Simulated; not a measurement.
**Run report: ZrNH₄Cl₃O, molecular dynamics (part 1 of 4)**

System: ZrNH₄Cl₃O.
Method: RKS PBE0-D4/def2-SVP.

It belongs to a series of runs on one base structure; here: dynamics from the highest image of the converged band. Figures and captions count atoms from 1; the log counts them from 0 in places.

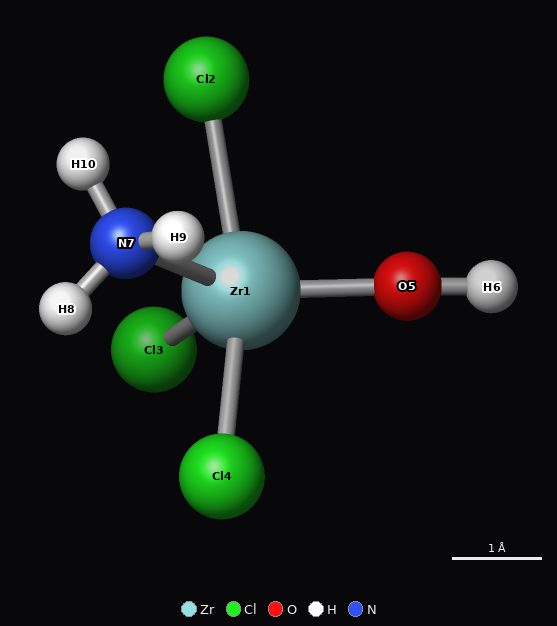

**Figure 1.** The starting structure (ball-and-stick view, seen at a tilt; atoms are numbered from 1 in the order of the input). Sticks mark near contacts. Bond lengths as drawn: Cl–Zr 2.35 to 2.43 Å, H–N 1.02 Å, H–O 0.96 Å, N–Zr 2.39 Å and O–Zr 1.88 Å.

The input:
```yaml
crystal:
  periodic: [false, false, false]
  atoms:
    - { symbol: Zr, position_ang: [0.510329, -0.037724, 0.099943] }
    - { symbol: Cl, position_ang: [1.025723, -0.748999, 2.360369] }
    - { symbol: Cl, position_ang: [2.292301, -1.108757, -0.999669] }
    - { symbol: Cl, position_ang: [0.088558, 1.695118, -1.539509] }
    - { symbol: O, position_ang: [-1.121389, -0.954885, -0.082776] }
    - { symbol: H, position_ang: [-1.91179, -1.475686, -0.225154] }
    - { symbol: "N", position_ang: [0.804063, 2.005556, 1.297559] }
    - { symbol: H, position_ang: [1.289356, 2.700768, 0.727428] }
    - { symbol: H, position_ang: [-0.099027, 2.422289, 1.532627] }
    - { symbol: H, position_ang: [1.308174, 1.860418, 2.174382] }
basis:
  gaussian: { orbitals: def2-SVP }
hamiltonian:
  xc: pbe0
  dispersion: d4
md:
  timestep: 0.5
  n_steps: 157
  ensemble: nve
  temperature: 300.0
  initial_velocities: maxwell_boltzmann
  seed: 8912
```

Run on 4 threads of Intel Xeon @ 2.50GHz (Skylake/Cascade Lake), 189 GiB of memory available, shared host.

Launched with:
```bash
dft run input.yaml --threads 4 --pin off --max-ram 5120MiB --backend cpu --events-out ev --progress --plain --runs-dir out
```

Output:
```
Engine: dft, x86_64-unknown-linux-gnu
Functional definition: PBE0
  parameter a = 0.25
  parameter kappa = 0.804
  parameter beta = 0.06672455060314922
  exchange = (1 - a)*pbe_x(kappa = kappa, mu = beta*pi^2/3) + a*exact_x
  correlation = pbe_c(beta = beta)
1383 factors; integrals over basis functions are off by at most 2.7e-4 eV
mean field evaluation 1: about -42420.3021 eV, gradient 6.8e1 eV
mean field evaluation 2: about -42381.9938 eV, gradient 1.5e2 eV
mean field evaluation 4: about -42428.6832 eV, gradient 9.2e0 eV
mean field evaluation 8: about -42428.9093 eV, gradient 6.7e-1 eV
mean field evaluation 16: about -42428.9106 eV, gradient 4.3e-5 eV
mean field -42428.91057285 eV, -1559.2337042038 hartree, gradient 4.3e-5 eV, S^2 0.000000; 0 other end points of the search recorded, 0 dependent functions left out
the calculation of the forces begins
reference -42428.91064250 eV, -1559.2337067633 hartree; 41, 41 occupied and 92, 92 virtual orbitals, 1383 factors
md step     0: t =     0.00 fs  T =   300.0 K  F+E_penalty+E_count = -42429.20018513 eV  E_kin = 0.310224 eV  conserved = -42428.88996113 eV  (29 SCF iters)
these checks for a lower state are left out or cut short: starts, cluster_reference, orbital_swaps, neighbouring_geometries, increment
1383 factors; integrals over basis functions are off by at most 2.6e-4 eV
mean field -42428.90720402 eV, -1559.2335804015 hartree, gradient 1.9e-5 eV, S^2 0.000000; 0 other end points of the search recorded, 0 dependent functions left out
the calculation of the forces begins
reference -42428.90727367 eV, -1559.2335829610 hartree; 41, 41 occupied and 92, 92 virtual orbitals, 1383 factors
md step     1: t =     0.50 fs  T =   296.9 K  F+E_penalty+E_count = -42429.19690578 eV  E_kin = 0.307031 eV  conserved = -42428.88987455 eV  (33 SCF iters, 3 dispersion substeps)
[... from here on the SCF iterations and repeated set-up lines of each step are left out, up to the last step ...]
md step     2: t =     1.00 fs  T =   289.0 K  F+E_penalty+E_count = -42429.18856000 eV  E_kin = 0.298894 eV  conserved = -42428.88966629 eV  (33 SCF iters, 3 dispersion substeps)
md step     3: t =     1.50 fs  T =   279.4 K  F+E_penalty+E_count = -42429.17832861 eV  E_kin = 0.288902 eV  conserved = -42428.88942634 eV  (33 SCF iters, 3 dispersion substeps)
md step     4: t =     2.00 fs  T =   271.4 K  F+E_penalty+E_count = -42429.16986993 eV  E_kin = 0.280598 eV  conserved = -42428.88927217 eV  (32 SCF iters, 3 dispersion substeps)
md step     5: t =     2.50 fs  T =   267.2 K  F+E_penalty+E_count = -42429.16553851 eV  E_kin = 0.276257 eV  conserved = -42428.88928157 eV  (33 SCF iters, 3 dispersion substeps)
md step     6: t =     3.00 fs  T =   266.7 K  F+E_penalty+E_count = -42429.16521323 eV  E_kin = 0.275770 eV  conserved = -42428.88944322 eV  (33 SCF iters, 3 dispersion substeps)
md step     7: t =     3.50 fs  T =   267.7 K  F+E_penalty+E_count = -42429.16646192 eV  E_kin = 0.276797 eV  conserved = -42428.88966470 eV  (33 SCF iters, 3 dispersion substeps)
md step     8: t =     4.00 fs  T =   267.0 K  F+E_penalty+E_count = -42429.16592480 eV  E_kin = 0.276093 eV  conserved = -42428.88983180 eV  (33 SCF iters, 3 dispersion substeps)
md step     9: t =     4.50 fs  T =   262.2 K  F+E_penalty+E_count = -42429.16104824 eV  E_kin = 0.271177 eV  conserved = -42428.88987146 eV  (33 SCF iters, 3 dispersion substeps)
md step    10: t =     5.00 fs  T =   252.8 K  F+E_penalty+E_count = -42429.15122083 eV  E_kin = 0.261442 eV  conserved = -42428.88977888 eV  (33 SCF iters, 3 dispersion substeps)
md step    11: t =     5.50 fs  T =   240.1 K  F+E_penalty+E_count = -42429.13787977 eV  E_kin = 0.248276 eV  conserved = -42428.88960389 eV  (33 SCF iters, 3 dispersion substeps)
md step    12: t =     6.00 fs  T =   226.6 K  F+E_penalty+E_count = -42429.12376134 eV  E_kin = 0.234343 eV  conserved = -42428.88941873 eV  (33 SCF iters, 3 dispersion substeps)
md step    13: t =     6.50 fs  T =   215.2 K  F+E_penalty+E_count = -42429.11177657 eV  E_kin = 0.222488 eV  conserved = -42428.88928866 eV  (32 SCF iters, 3 dispersion substeps)
md step    14: t =     7.00 fs  T =   207.6 K  F+E_penalty+E_count = -42429.10397504 eV  E_kin = 0.214721 eV  conserved = -42428.88925430 eV  (33 SCF iters, 3 dispersion substeps)
md step    15: t =     7.50 fs  T =   204.6 K  F+E_penalty+E_count = -42429.10088849 eV  E_kin = 0.211563 eV  conserved = -42428.88932539 eV  (33 SCF iters, 3 dispersion substeps)
md step    16: t =     8.00 fs  T =   204.9 K  F+E_penalty+E_count = -42429.10137424 eV  E_kin = 0.211894 eV  conserved = -42428.88948043 eV  (33 SCF iters, 3 dispersion substeps)
md step    17: t =     8.50 fs  T =   206.3 K  F+E_penalty+E_count = -42429.10296797 eV  E_kin = 0.213297 eV  conserved = -42428.88967060 eV  (30 SCF iters, 3 dispersion substeps)
md step    18: t =     9.00 fs  T =   205.8 K  F+E_penalty+E_count = -42429.10267688 eV  E_kin = 0.212848 eV  conserved = -42428.88982865 eV  (33 SCF iters, 3 dispersion substeps)
md step    19: t =     9.50 fs  T =   201.3 K  F+E_penalty+E_count = -42429.09804989 eV  E_kin = 0.208162 eV  conserved = -42428.88988773 eV  (33 SCF iters, 3 dispersion substeps)
md step    20: t =    10.00 fs  T =   191.9 K  F+E_penalty+E_count = -42429.08821545 eV  E_kin = 0.198406 eV  conserved = -42428.88980990 eV  (33 SCF iters, 3 dispersion substeps)
md step    21: t =    10.50 fs  T =   178.7 K  F+E_penalty+E_count = -42429.07444099 eV  E_kin = 0.184827 eV  conserved = -42428.88961432 eV  (32 SCF iters, 3 dispersion substeps)
md step    22: t =    11.00 fs  T =   164.8 K  F+E_penalty+E_count = -42429.05979648 eV  E_kin = 0.170412 eV  conserved = -42428.88938399 eV  (33 SCF iters, 3 dispersion substeps)
md step    23: t =    11.50 fs  T =   153.4 K  F+E_penalty+E_count = -42429.04785666 eV  E_kin = 0.158625 eV  conserved = -42428.88923154 eV  (26 SCF iters, 3 dispersion substeps)
md step    24: t =    12.00 fs  T =   146.7 K  F+E_penalty+E_count = -42429.04098308 eV  E_kin = 0.151749 eV  conserved = -42428.88923445 eV  (26 SCF iters, 3 dispersion substeps)
md step    25: t =    12.50 fs  T =   144.8 K  F+E_penalty+E_count = -42429.03915088 eV  E_kin = 0.149765 eV  conserved = -42428.88938560 eV  (26 SCF iters, 3 dispersion substeps)
md step    26: t =    13.00 fs  T =   145.5 K  F+E_penalty+E_count = -42429.04005278 eV  E_kin = 0.150455 eV  conserved = -42428.88959821 eV  (26 SCF iters, 3 dispersion substeps)
md step    27: t =    13.50 fs  T =   145.7 K  F+E_penalty+E_count = -42429.04040087 eV  E_kin = 0.150638 eV  conserved = -42428.88976277 eV  (34 SCF iters, 3 dispersion substeps)
md step    28: t =    14.00 fs  T =   142.9 K  F+E_penalty+E_count = -42429.03759747 eV  E_kin = 0.147789 eV  conserved = -42428.88980844 eV  (34 SCF iters, 3 dispersion substeps)
md step    29: t =    14.50 fs  T =   136.5 K  F+E_penalty+E_count = -42429.03085512 eV  E_kin = 0.141127 eV  conserved = -42428.88972808 eV  (34 SCF iters, 3 dispersion substeps)
md step    30: t =    15.00 fs  T =   127.4 K  F+E_penalty+E_count = -42429.02134649 eV  E_kin = 0.131780 eV  conserved = -42428.88956650 eV  (26 SCF iters, 3 dispersion substeps)
md step    31: t =    15.50 fs  T =   118.1 K  F+E_penalty+E_count = -42429.01153913 eV  E_kin = 0.122149 eV  conserved = -42428.88939045 eV  (26 SCF iters, 3 dispersion substeps)
md step    32: t =    16.00 fs  T =   111.1 K  F+E_penalty+E_count = -42429.00416184 eV  E_kin = 0.114900 eV  conserved = -42428.88926158 eV  (26 SCF iters, 3 dispersion substeps)
md step    33: t =    16.50 fs  T =   108.3 K  F+E_penalty+E_count = -42429.00122535 eV  E_kin = 0.112005 eV  conserved = -42428.88922075 eV  (26 SCF iters, 3 dispersion substeps)
md step    34: t =    17.00 fs  T =   110.3 K  F+E_penalty+E_count = -42429.00336202 eV  E_kin = 0.114080 eV  conserved = -42428.88928160 eV  (26 SCF iters, 3 dispersion substeps)
md step    35: t =    17.50 fs  T =   116.2 K  F+E_penalty+E_count = -42429.00960710 eV  E_kin = 0.120179 eV  conserved = -42428.88942809 eV  (26 SCF iters, 3 dispersion substeps)
md step    36: t =    18.00 fs  T =   123.8 K  F+E_penalty+E_count = -42429.01766393 eV  E_kin = 0.128049 eV  conserved = -42428.88961478 eV  (26 SCF iters, 3 dispersion substeps)
md step    37: t =    18.50 fs  T =   130.4 K  F+E_penalty+E_count = -42429.02463186 eV  E_kin = 0.134856 eV  conserved = -42428.88977548 eV  (26 SCF iters, 3 dispersion substeps)
md step    38: t =    19.00 fs  T =   133.7 K  F+E_penalty+E_count = -42429.02805464 eV  E_kin = 0.138213 eV  conserved = -42428.88984178 eV  (30 SCF iters, 3 dispersion substeps)
md step    39: t =    19.50 fs  T =   132.7 K  F+E_penalty+E_count = -42429.02697149 eV  E_kin = 0.137197 eV  conserved = -42428.88977470 eV  (26 SCF iters, 3 dispersion substeps)
md step    40: t =    20.00 fs  T =   128.5 K  F+E_penalty+E_count = -42429.02248729 eV  E_kin = 0.132893 eV  conserved = -42428.88959390 eV  (26 SCF iters, 3 dispersion substeps)
md step    41: t =    20.50 fs  T =   123.8 K  F+E_penalty+E_count = -42429.01743162 eV  E_kin = 0.128049 eV  conserved = -42428.88938217 eV  (26 SCF iters, 3 dispersion substeps)
md step    42: t =    21.00 fs  T =   121.7 K  F+E_penalty+E_count = -42429.01507241 eV  E_kin = 0.125824 eV  conserved = -42428.88924842 eV  (26 SCF iters, 3 dispersion substeps)
md step    43: t =    21.50 fs  T =   124.0 K  F+E_penalty+E_count = -42429.01746003 eV  E_kin = 0.128196 eV  conserved = -42428.88926446 eV  (26 SCF iters, 3 dispersion substeps)
md step    44: t =    22.00 fs  T =   130.5 K  F+E_penalty+E_count = -42429.02434321 eV  E_kin = 0.134923 eV  conserved = -42428.88942059 eV  (26 SCF iters, 3 dispersion substeps)
md step    45: t =    22.50 fs  T =   138.9 K  F+E_penalty+E_count = -42429.03331441 eV  E_kin = 0.143680 eV  conserved = -42428.88963417 eV  (26 SCF iters, 3 dispersion substeps)
md step    46: t =    23.00 fs  T =   146.3 K  F+E_penalty+E_count = -42429.04106059 eV  E_kin = 0.151258 eV  conserved = -42428.88980249 eV  (33 SCF iters, 3 dispersion substeps)
md step    47: t =    23.50 fs  T =   150.0 K  F+E_penalty+E_count = -42429.04493950 eV  E_kin = 0.155082 eV  conserved = -42428.88985746 eV  (33 SCF iters, 3 dispersion substeps)
md step    48: t =    24.00 fs  T =   149.2 K  F+E_penalty+E_count = -42429.04405371 eV  E_kin = 0.154265 eV  conserved = -42428.88978903 eV  (33 SCF iters, 3 dispersion substeps)
md step    49: t =    24.50 fs  T =   144.9 K  F+E_penalty+E_count = -42429.03944119 eV  E_kin = 0.149806 eV  conserved = -42428.88963547 eV  (33 SCF iters, 3 dispersion substeps)
md step    50: t =    25.00 fs  T =   139.3 K  F+E_penalty+E_count = -42429.03350168 eV  E_kin = 0.144043 eV  conserved = -42428.88945856 eV  (26 SCF iters, 3 dispersion substeps)
md step    51: t =    25.50 fs  T =   135.1 K  F+E_penalty+E_count = -42429.02902921 eV  E_kin = 0.139709 eV  conserved = -42428.88932001 eV  (26 SCF iters, 3 dispersion substeps)
md step    52: t =    26.00 fs  T =   134.4 K  F+E_penalty+E_count = -42429.02822583 eV  E_kin = 0.138961 eV  conserved = -42428.88926521 eV  (26 SCF iters, 3 dispersion substeps)
md step    53: t =    26.50 fs  T =   138.0 K  F+E_penalty+E_count = -42429.03196916 eV  E_kin = 0.142656 eV  conserved = -42428.88931315 eV  (26 SCF iters, 3 dispersion substeps)
md step    54: t =    27.00 fs  T =   145.1 K  F+E_penalty+E_count = -42429.03950497 eV  E_kin = 0.150053 eV  conserved = -42428.88945171 eV  (26 SCF iters, 3 dispersion substeps)
md step    55: t =    27.50 fs  T =   153.8 K  F+E_penalty+E_count = -42429.04864787 eV  E_kin = 0.159011 eV  conserved = -42428.88963700 eV  (26 SCF iters, 3 dispersion substeps)
md step    56: t =    28.00 fs  T =   161.2 K  F+E_penalty+E_count = -42429.05648114 eV  E_kin = 0.166678 eV  conserved = -42428.88980346 eV  (34 SCF iters, 3 dispersion substeps)
md step    57: t =    28.50 fs  T =   164.9 K  F+E_penalty+E_count = -42429.06039616 eV  E_kin = 0.170513 eV  conserved = -42428.88988325 eV  (33 SCF iters, 3 dispersion substeps)
md step    58: t =    29.00 fs  T =   163.7 K  F+E_penalty+E_count = -42429.05914625 eV  E_kin = 0.169311 eV  conserved = -42428.88983568 eV  (33 SCF iters, 3 dispersion substeps)
md step    59: t =    29.50 fs  T =   158.4 K  F+E_penalty+E_count = -42429.05345800 eV  E_kin = 0.163784 eV  conserved = -42428.88967412 eV  (30 SCF iters, 3 dispersion substeps)
md step    60: t =    30.00 fs  T =   151.2 K  F+E_penalty+E_count = -42429.04580321 eV  E_kin = 0.156332 eV  conserved = -42428.88947085 eV  (26 SCF iters, 3 dispersion substeps)
md step    61: t =    30.50 fs  T =   145.0 K  F+E_penalty+E_count = -42429.03928186 eV  E_kin = 0.149956 eV  conserved = -42428.88932598 eV  (26 SCF iters, 3 dispersion substeps)
md step    62: t =    31.00 fs  T =   142.0 K  F+E_penalty+E_count = -42429.03610001 eV  E_kin = 0.146788 eV  conserved = -42428.88931198 eV  (26 SCF iters, 3 dispersion substeps)
md step    63: t =    31.50 fs  T =   142.2 K  F+E_penalty+E_count = -42429.03647592 eV  E_kin = 0.147046 eV  conserved = -42428.88943008 eV  (26 SCF iters, 3 dispersion substeps)
md step    64: t =    32.00 fs  T =   144.1 K  F+E_penalty+E_count = -42429.03861733 eV  E_kin = 0.149006 eV  conserved = -42428.88961150 eV  (26 SCF iters, 3 dispersion substeps)
md step    65: t =    32.50 fs  T =   145.0 K  F+E_penalty+E_count = -42429.03975070 eV  E_kin = 0.149988 eV  conserved = -42428.88976222 eV  (33 SCF iters, 3 dispersion substeps)
md step    66: t =    33.00 fs  T =   142.9 K  F+E_penalty+E_count = -42429.03755261 eV  E_kin = 0.147739 eV  conserved = -42428.88981410 eV  (33 SCF iters, 3 dispersion substeps)
md step    67: t =    33.50 fs  T =   136.8 K  F+E_penalty+E_count = -42429.03120947 eV  E_kin = 0.141458 eV  conserved = -42428.88975182 eV  (33 SCF iters, 3 dispersion substeps)
md step    68: t =    34.00 fs  T =   127.7 K  F+E_penalty+E_count = -42429.02167987 eV  E_kin = 0.132072 eV  conserved = -42428.88960826 eV  (33 SCF iters, 3 dispersion substeps)
md step    69: t =    34.50 fs  T =   117.8 K  F+E_penalty+E_count = -42429.01120539 eV  E_kin = 0.121764 eV  conserved = -42428.88944175 eV  (26 SCF iters, 3 dispersion substeps)
md step    70: t =    35.00 fs  T =   109.4 K  F+E_penalty+E_count = -42429.00240473 eV  E_kin = 0.113093 eV  conserved = -42428.88931164 eV  (26 SCF iters, 3 dispersion substeps)
md step    71: t =    35.50 fs  T =   104.5 K  F+E_penalty+E_count = -42428.99733540 eV  E_kin = 0.108075 eV  conserved = -42428.88926044 eV  (25 SCF iters, 3 dispersion substeps)
md step    72: t =    36.00 fs  T =   104.0 K  F+E_penalty+E_count = -42428.99681603 eV  E_kin = 0.107512 eV  conserved = -42428.88930381 eV  (26 SCF iters, 3 dispersion substeps)
md step    73: t =    36.50 fs  T =   107.1 K  F+E_penalty+E_count = -42429.00017439 eV  E_kin = 0.110746 eV  conserved = -42428.88942798 eV  (26 SCF iters, 3 dispersion substeps)
md step    74: t =    37.00 fs  T =   112.1 K  F+E_penalty+E_count = -42429.00547006 eV  E_kin = 0.115877 eV  conserved = -42428.88959270 eV  (26 SCF iters, 3 dispersion substeps)
md step    75: t =    37.50 fs  T =   116.4 K  F+E_penalty+E_count = -42429.01014156 eV  E_kin = 0.120401 eV  conserved = -42428.88974007 eV  (26 SCF iters, 3 dispersion substeps)
md step    76: t =    38.00 fs  T =   118.1 K  F+E_penalty+E_count = -42429.01192210 eV  E_kin = 0.122110 eV  conserved = -42428.88981182 eV  (26 SCF iters, 3 dispersion substeps)
md step    77: t =    38.50 fs  T =   116.0 K  F+E_penalty+E_count = -42429.00974279 eV  E_kin = 0.119969 eV  conserved = -42428.88977343 eV  (34 SCF iters, 3 dispersion substeps)
md step    78: t =    39.00 fs  T =   110.8 K  F+E_penalty+E_count = -42429.00424777 eV  E_kin = 0.114612 eV  conserved = -42428.88963592 eV  (26 SCF iters, 3 dispersion substeps)
md step    79: t =    39.50 fs  T =   104.6 K  F+E_penalty+E_count = -42428.99759672 eV  E_kin = 0.108137 eV  conserved = -42428.88945992 eV  (26 SCF iters, 3 dispersion substeps)
md step    80: t =    40.00 fs  T =    99.8 K  F+E_penalty+E_count = -42428.99251567 eV  E_kin = 0.103185 eV  conserved = -42428.88933067 eV  (26 SCF iters, 3 dispersion substeps)
md step    81: t =    40.50 fs  T =    98.3 K  F+E_penalty+E_count = -42428.99099479 eV  E_kin = 0.101684 eV  conserved = -42428.88931120 eV  (30 SCF iters, 3 dispersion substeps)
md step    82: t =    41.00 fs  T =   100.5 K  F+E_penalty+E_count = -42428.99332829 eV  E_kin = 0.103922 eV  conserved = -42428.88940626 eV  (26 SCF iters, 3 dispersion substeps)
md step    83: t =    41.50 fs  T =   104.9 K  F+E_penalty+E_count = -42428.99803707 eV  E_kin = 0.108475 eV  conserved = -42428.88956213 eV  (26 SCF iters, 3 dispersion substeps)
md step    84: t =    42.00 fs  T =   109.3 K  F+E_penalty+E_count = -42429.00268062 eV  E_kin = 0.112980 eV  conserved = -42428.88970102 eV  (34 SCF iters, 3 dispersion substeps)
md step    85: t =    42.50 fs  T =   111.5 K  F+E_penalty+E_count = -42429.00505024 eV  E_kin = 0.115287 eV  conserved = -42428.88976279 eV  (34 SCF iters, 3 dispersion substeps)
md step    86: t =    43.00 fs  T =   110.6 K  F+E_penalty+E_count = -42429.00411421 eV  E_kin = 0.114386 eV  conserved = -42428.88972801 eV  (34 SCF iters, 3 dispersion substeps)
```

Timing: the PBE0-D4/def2-SVP dynamics run behind this (10 atoms in its input) took 18 min on 4 threads of Intel Xeon at 2.5 GHz (Skylake/Cascade Lake). The machine was shared, so the time is rough. The program was a development build.
